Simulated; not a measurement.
# Geometry relaxation, with input and output: SnSiH₇

The run: geometry relaxation of SnSiH₇, multiplicity 2. Method and program: UKS PBE-D4/def2-SVP.

The input holds or restrains some coordinates. It belongs to a series of runs on one base structure; here: pulled along the bonds that form and break, towards end B. Figures and captions count atoms from 1; the log counts them from 0 in places.

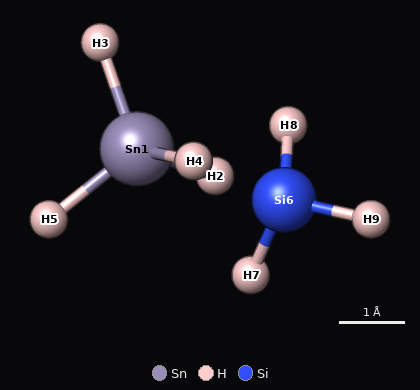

The structure as given in the input (ball-and-stick view, seen at a tilt; atoms are numbered from 1 in the order of the input). Sticks mark near contacts. Bond lengths as drawn: H–Si 1.46 Å and H–Sn 1.74 to 1.99 Å.

Summary:

| quantity | value |
| --- | --- |
| outcome | converged under the restraints of the input |
| total energy | −13813.5070 eV |
| mean-field energy | −13813.3857 eV |
| ⟨S²⟩ | 0.751 |
| largest force (length of the vector) at the end, held atoms and coordinates included | 0.612 eV/Å |
| hardware | 2 threads of Arm Neoverse V2, 24 GiB of memory available, shared host |
| wall time | 12 s (CPU time 22 s) |
| peak memory | 0.19 GiB |

The input:
```yaml
crystal:
  periodic: [false, false, false]
  atoms:
    - { symbol: Sn, position_ang: [0.0, 0.0, 0.0] }
    - { symbol: H, position_ang: [0.0, 0.0, 1.99] }
    - { symbol: H, position_ang: [1.6408, 0.0, -0.5794] }
    - { symbol: H, position_ang: [-0.8195, 1.4198, -0.5794] }
    - { symbol: H, position_ang: [-0.8195, -1.4198, -0.5794] }
    - { symbol: Si, position_ang: [0.0, 0.0, 3.75] }
    - { symbol: H, position_ang: [-0.7436, -1.1581, 4.2374] }
    - { symbol: H, position_ang: [1.3747, -0.0649, 4.2374] }
    - { symbol: H, position_ang: [-0.6311, 1.223, 4.2374] }
magnetization:
  spin_polarized: true
  initial_magnetization: 1
basis:
  gaussian: { orbitals: def2-SVP }
hamiltonian:
  xc: pbe
  dispersion: d4
relax:
  f_tol: 0.15
  max_steps: 25
  restrain:
    - { distance: [1, 5], at: 1.46, k: 30.0 }
    - { distance: [0, 1], at: 2.94, k: 30.0 }
```

Run as:
```bash
dft run input.yaml --threads 2 --pin off --max-ram 3072MiB --backend cpu --events-out ev --progress --plain --runs-dir out
```

The program's output:
```
The last accepted step is kept in [file] (removed where the run ends without a failure and the disk answers)
Engine: dft, aarch64-unknown-linux-gnu
Functional definition: PBE
  parameter kappa = 0.804
  parameter beta = 0.06672455060314922
  exchange = pbe_x(kappa = kappa, mu = beta*pi^2/3)
  correlation = pbe_c(beta = beta)
893 factors; their error is unknown
mean field evaluation 1: about -13811.8947 eV, gradient 1.2e1 eV
mean field evaluation 2: about -13812.6050 eV, gradient 7.6e0 eV
mean field evaluation 4: about -13813.0413 eV, gradient 1.6e-1 eV
mean field evaluation 8: about -13813.0041 eV, gradient 1.2e-1 eV
mean field evaluation 16: about -13813.0043 eV, gradient 5.2e-5 eV
mean field -13813.00425537 eV, -507.6185435945 hartree, gradient 5.2e-5 eV, S^2 0.752138; 0 other end points of the search recorded, 0 dependent functions left out
the calculation of the forces begins
reference -13813.00430064 eV, -507.6185452581 hartree; 22, 21 occupied and 57, 58 virtual orbitals, 893 factors
relax step   1: F+E_penalty+E_count = -13813.14099160 eV  Δ(F+E_penalty+E_count) = +0.000e0 eV  max|allowed force component| = 1.051e0 eV/Å  E_restraint = 14.88750000 eV  max|allowed force component, restraints' pulls added| = 3.848e1 eV/Å  Δτ_max = 0.0000 Å  (25 SCF iters, accepted)
  distance H 1 - Si 5 = 1.7600 Å
  distance Sn 0 - H 1 = 1.9900 Å
these checks for a lower state are left out or cut short: starts, cluster_reference, orbital_swaps, neighbouring_geometries, increment
893 factors; their error is unknown
mean field -13813.15885697 eV, -507.6242250983 hartree, gradient 5.4e-6 eV, S^2 0.751519; 0 other end points of the search recorded, 0 dependent functions left out
the calculation of the forces begins
reference -13813.15890282 eV, -507.6242267833 hartree; 22, 21 occupied and 57, 58 virtual orbitals, 893 factors
relax step   2: F+E_penalty+E_count = -13813.29635221 eV  Δ(F+E_penalty+E_count) = -1.554e-1 eV  max|allowed force component| = 5.928e-1 eV/Å  E_restraint = 5.24748250 eV  max|allowed force component, restraints' pulls added| = 2.035e1 eV/Å  Δτ_max = 0.1949 Å  (30 SCF iters, accepted)
  distance H 1 - Si 5 = 1.5468 Å
  distance Sn 0 - H 1 = 2.3549 Å
these checks for a lower state are left out or cut short: starts, cluster_reference, orbital_swaps, neighbouring_geometries, increment
893 factors; their error is unknown
mean field -13813.01159777 eV, -507.6188134226 hartree, gradient 9.4e-6 eV, S^2 0.752122; 0 other end points of the search recorded, 0 dependent functions left out
the calculation of the forces begins
reference -13813.01164465 eV, -507.6188151453 hartree; 22, 21 occupied and 57, 58 virtual orbitals, 893 factors
relax step   3: F+E_penalty+E_count = -13813.14262665 eV  Δ(F+E_penalty+E_count) = +1.537e-1 eV  max|allowed force component| = 1.888e0 eV/Å  E_restraint = 0.70078471 eV  max|allowed force component, restraints' pulls added| = 5.683e0 eV/Å  Δτ_max = 0.1950 Å  (27 SCF iters, accepted)
  distance H 1 - Si 5 = 1.4178 Å
  distance Sn 0 - H 1 = 2.7280 Å
these checks for a lower state are left out or cut short: starts, cluster_reference, orbital_swaps, neighbouring_geometries, increment
893 factors; their error is unknown
mean field evaluation 32: about -13813.2319 eV, gradient 3.1e0 eV
mean field -13813.23699752 eV, -507.6270967105 hartree, gradient 8.9e-6 eV, S^2 0.751586; 0 other end points of the search recorded, 0 dependent functions left out
the calculation of the forces begins
reference -13813.23704504 eV, -507.6270984569 hartree; 22, 21 occupied and 57, 58 virtual orbitals, 893 factors
relax step   4: F+E_penalty+E_count = -13813.35994987 eV  Δ(F+E_penalty+E_count) = -2.173e-1 eV  max|allowed force component| = 7.377e-1 eV/Å  E_restraint = 0.00864889 eV  max|allowed force component, restraints' pulls added| = 3.709e-1 eV/Å  Δτ_max = 0.1949 Å  (28 SCF iters, accepted)
  distance H 1 - Si 5 = 1.4755 Å
  distance Sn 0 - H 1 = 2.9217 Å
these checks for a lower state are left out or cut short: starts, cluster_reference, orbital_swaps, neighbouring_geometries, increment
893 factors; their error is unknown
mean field -13813.38363065 eV, -507.6324853786 hartree, gradient 1.7e-5 eV, S^2 0.750955; 0 other end points of the search recorded, 0 dependent functions left out
the calculation of the forces begins
reference -13813.38367852 eV, -507.6324871379 hartree; 22, 21 occupied and 57, 58 virtual orbitals, 893 factors
relax step   5: F+E_penalty+E_count = -13813.50521963 eV  Δ(F+E_penalty+E_count) = -1.453e-1 eV  max|allowed force component| = 5.646e-1 eV/Å  E_restraint = 0.00650216 eV  max|allowed force component, restraints' pulls added| = 2.220e-1 eV/Å  Δτ_max = 0.2000 Å  (27 SCF iters, accepted)
  distance H 1 - Si 5 = 1.4798 Å
  distance Sn 0 - H 1 = 2.9336 Å
these checks for a lower state are left out or cut short: starts, cluster_reference, orbital_swaps, neighbouring_geometries, increment
893 factors; their error is unknown
mean field -13813.38567239 eV, -507.6325604113 hartree, gradient 2.4e-5 eV, S^2 0.750937; 0 other end points of the search recorded, 0 dependent functions left out
the calculation of the forces begins
reference -13813.38572038 eV, -507.6325621749 hartree; 22, 21 occupied and 57, 58 virtual orbitals, 893 factors
relax step   6: F+E_penalty+E_count = -13813.50692497 eV  Δ(F+E_penalty+E_count) = -1.705e-3 eV  max|allowed force component| = 6.118e-1 eV/Å  E_restraint = 0.00570947 eV  max|allowed force component, restraints' pulls added| = 5.486e-2 eV/Å  Δτ_max = 0.0208 Å  (28 SCF iters, accepted)
  distance H 1 - Si 5 = 1.4795 Å
  distance Sn 0 - H 1 = 2.9410 Å
893 factors; their error is unknown
mean field evaluation 64: about -13813.3857 eV, gradient 6.9e-3 eV
```

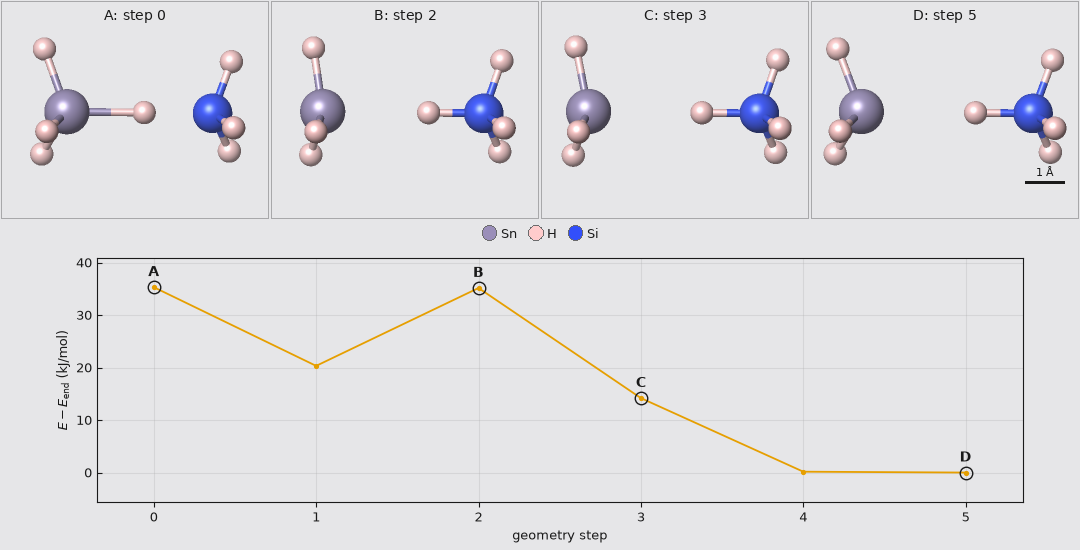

Frames of the restrained relaxation (ball-and-stick view, seen at a tilt) above the curves, on which the letters mark them (the first geometry is step 0 here and step 1 in the log).

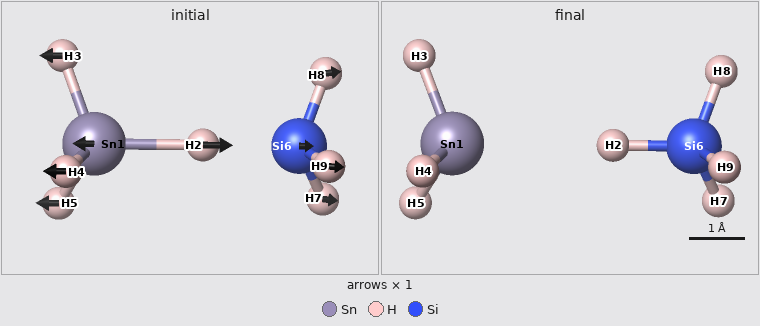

Before (left) and after (right) the restrained relaxation, at one scale (ball-and-stick view, seen at a tilt). The black arrows give the displacements, at true length. The largest move after the best rigid fit is that of H2, 0.55 Å. By element the largest moves are H 0.55 Å, Sn 0.40 Å, Si 0.27 Å. Among the contacts that change: Sn1–H2 1.990 → 2.941 Å, H2–Si6 1.760 → 1.479 Å, Si6–H7 1.460 → 1.503 Å, Sn1–H3 1.740 → 1.745 Å. Bonds break: Sn1–H2 (1.99 → 2.94 Å). Over 5 geometry steps the energy falls by 35.3 kJ/mol. The largest force component goes from 1.1 to 0.61 eV/Å. (Atoms are counted from 1 in the order of the input.)

```
mean field -13813.38567239 eV, -507.6325604113 hartree, gradient 2.4e-5 eV, S^2 0.750937; 1 other end points of the search recorded, 0 dependent functions left out
the calculation of the forces begins
reference -13813.38572038 eV, -507.6325621749 hartree; 22, 21 occupied and 57, 58 virtual orbitals, 893 factors
Total energy: -13813.50697296 eV, -507.6370181250 hartree
Atom 0 at     0.000687    -0.000001    -0.399050 Å, force    -0.000157     0.000000    -0.084771 eV/Å
Atom 1 at    -0.000404     0.000001     2.541947 Å, force    -0.000108     0.000001    -0.553708 eV/Å
Atom 2 at     1.637067     0.000006    -1.006489 Å, force    -0.021992     0.000011     0.012503 eV/Å
Atom 3 at    -0.817663     1.417203    -1.006155 Å, force     0.011067    -0.019149     0.012561 eV/Å
Atom 4 at    -0.817652    -1.417210    -1.006157 Å, force     0.011086     0.019138     0.012561 eV/Å
Atom 5 at    -0.000136     0.000000     4.021431 Å, force     0.000073     0.000006     0.611812 eV/Å
Atom 6 at    -0.765570    -1.192255     4.522976 Å, force    -0.003605    -0.005588    -0.003667 eV/Å
Atom 7 at     1.415251    -0.066847     4.522538 Å, force     0.006679    -0.000331    -0.003625 eV/Å
Atom 8 at    -0.649780     1.259103     4.522957 Å, force    -0.003042     0.005913    -0.003665 eV/Å
Dipole moment:     0.000006    -0.000001     0.111209 e Å
```

Trajectory as extended XYZ (Å, eV, eV/Å), 6 frames, from step=1 to step=6:
```
9
Properties=species:S:1:pos:R:3:forces:R:3 step=1 energy=-13813.14099
Sn    0.0000    0.0000    0.0000    0.0157   0.0000  -0.3953
H     0.0000    0.0000    1.9900    0.0000   0.0000   0.9818
H     1.6408    0.0000   -0.5794   -0.0289   0.0001  -0.0500
H    -0.8195    1.4198   -0.5794    0.0066  -0.0115  -0.0555
H    -0.8195   -1.4198   -0.5794    0.0067   0.0114  -0.0555
Si    0.0000    0.0000    3.7500   -0.0004  -0.0006  -1.0511
H    -0.7436   -1.1581    4.2374   -0.4458  -0.6942   0.2084
H     1.3747   -0.0649    4.2374    0.8250  -0.0391   0.2086
H    -0.6311    1.2230    4.2374   -0.3787   0.7339   0.2087
9
Properties=species:S:1:pos:R:3:forces:R:3 step=2 energy=-13813.29635
Sn    0.0002    0.0000   -0.1700    0.0141   0.0000   0.5719
H     0.0000    0.0000    2.1849    0.0000   0.0000   0.1985
H     1.6440    0.0000   -0.5824    0.3955   0.0000  -0.3186
H    -0.8212    1.4228   -0.5824   -0.2048   0.3549  -0.3223
H    -0.8212   -1.4228   -0.5824   -0.2047  -0.3550  -0.3223
Si    0.0000    0.0000    3.7317   -0.0003  -0.0004  -0.2502
H    -0.7466   -1.1628    4.2382   -0.3204  -0.4989   0.1475
H     1.3803   -0.0652    4.2382    0.5928  -0.0281   0.1477
H    -0.6337    1.2279    4.2382   -0.2722   0.5274   0.1477
9
Properties=species:S:1:pos:R:3:forces:R:3 step=3 energy=-13813.14263
Sn    0.0005    0.0000   -0.3650    0.0033   0.0000   0.6760
H    -0.0001    0.0000    2.3630    0.0000   0.0000  -1.8885
H     1.6680    0.0000   -0.6029    0.3900   0.0000  -0.2968
H    -0.8333    1.4437   -0.6030   -0.1967   0.3413  -0.2974
H    -0.8333   -1.4437   -0.6030   -0.1966  -0.3414  -0.2974
Si    0.0000    0.0000    3.7808   -0.0001  -0.0001   1.3663
H    -0.7563   -1.1779    4.2480   -0.2523  -0.3929   0.2460
H     1.3982   -0.0660    4.2480    0.4666  -0.0221   0.2458
H    -0.6419    1.2439    4.2480   -0.2143   0.4151   0.2460
9
Properties=species:S:1:pos:R:3:forces:R:3 step=4 energy=-13813.35995
Sn    0.0006    0.0000   -0.4720    0.0007   0.0000   0.7377
H    -0.0004    0.0000    2.4497    0.0002   0.0000  -0.6444
H     1.6903    0.0000   -0.7965   -0.0148   0.0000  -0.2734
H    -0.8443    1.4633   -0.7963    0.0071  -0.0123  -0.2734
H    -0.8443   -1.4633   -0.7963    0.0071   0.0123  -0.2734
Si   -0.0001    0.0000    3.9252   -0.0001   0.0000   0.4634
H    -0.7694   -1.1983    4.4001   -0.0076  -0.0117   0.0880
H     1.4224   -0.0672    4.3999    0.0139  -0.0007   0.0876
H    -0.6530    1.2655    4.4001   -0.0064   0.0124   0.0880
9
Properties=species:S:1:pos:R:3:forces:R:3 step=5 energy=-13813.50522
Sn    0.0007    0.0000   -0.3927    0.0004   0.0000   0.0255
H    -0.0004    0.0000    2.5409    0.0001   0.0000  -0.5646
H     1.6336    0.0000   -0.9883    0.0475   0.0000  -0.0249
H    -0.8159    1.4142   -0.9880   -0.0239   0.0415  -0.0250
H    -0.8159   -1.4141   -0.9880   -0.0239  -0.0415  -0.0250
Si   -0.0001    0.0000    4.0207    0.0000   0.0000   0.4848
H    -0.7691   -1.1977    4.5033    0.0072   0.0113   0.0432
H     1.4218   -0.0671    4.5029   -0.0135   0.0006   0.0429
H    -0.6528    1.2649    4.5032    0.0062  -0.0119   0.0431
9
Properties=species:S:1:pos:R:3:forces:R:3 step=6 energy=-13813.50692
Sn    0.0007    0.0000   -0.3991   -0.0002   0.0000  -0.0848
H    -0.0004    0.0000    2.5419   -0.0001   0.0000  -0.5537
H     1.6371    0.0000   -1.0065   -0.0220   0.0000   0.0125
H    -0.8177    1.4172   -1.0062    0.0111  -0.0191   0.0126
H    -0.8177   -1.4172   -1.0062    0.0111   0.0191   0.0126
Si   -0.0001    0.0000    4.0214    0.0001   0.0000   0.6118
H    -0.7656   -1.1923    4.5230   -0.0036  -0.0056  -0.0037
H     1.4153   -0.0668    4.5225    0.0067  -0.0003  -0.0036
H    -0.6498    1.2591    4.5230   -0.0030   0.0059  -0.0037
```
